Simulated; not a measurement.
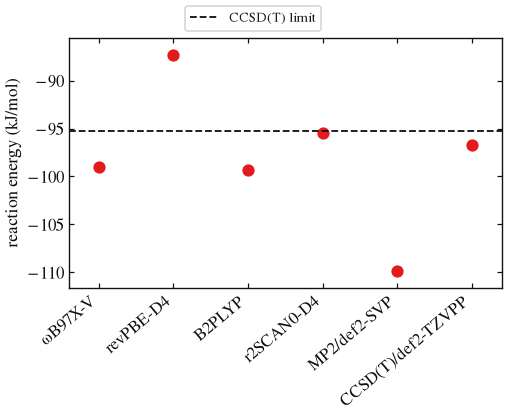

Electronic reaction energy of CH₄SZn (S[CH2][ZnH]) + CH₂F₂O (OC(F)F) → CH₂F₂OZn (FC(F)[O][ZnH]) + CH₄S (CS) (SMILES in brackets) at several levels (functionals in def2-TZVPP unless a basis is named), isolated molecules at PBE0-D4 triple-zeta geometries, minima by their frequencies, no zero-point or thermal terms. The line is frozen-core CCSD(T) at the basis limit (MP2 extrapolated from triple and quadruple zeta, plus CCSD(T) less MP2 in a smaller set). Choice of cores on heavy atoms: Zn/Cu 3s3p. B2PLYP holds a correlation term that converges slowly with the basis, so part of the distance to the limit is basis error. No dispersion term is added to B2PLYP. The distance of MP2/def2-SVP and CCSD(T)/def2-TZVPP to the limit includes basis error.

Question: What do zero-point energy and temperature add?

Answer: Zero-point change −0.6 kJ/mol; at 298.15 K and 1 bar the CCSD(T) limit plus thermal terms gives an enthalpy of reaction of −95.1 and a free energy of −98.3 kJ/mol (harmonic PBE0-D4 modes, ideal gas).

Question: Give the values.

Answer:
```csv
level,kJ/mol,less CCSD(T) limit
ωB97X-V,−99.0,−3.7
revPBE-D4,−87.3,8.0
B2PLYP,−99.3,−4.0
r2SCAN0-D4,−95.5,−0.2
MP2/def2-SVP,−109.9,−14.6
CCSD(T)/def2-TZVPP,−96.7,−1.4
CCSD(T) limit,−95.3,0.0
```

Known limits of this run: no scalar relativity up to krypton; one conformer of each flexible molecule.
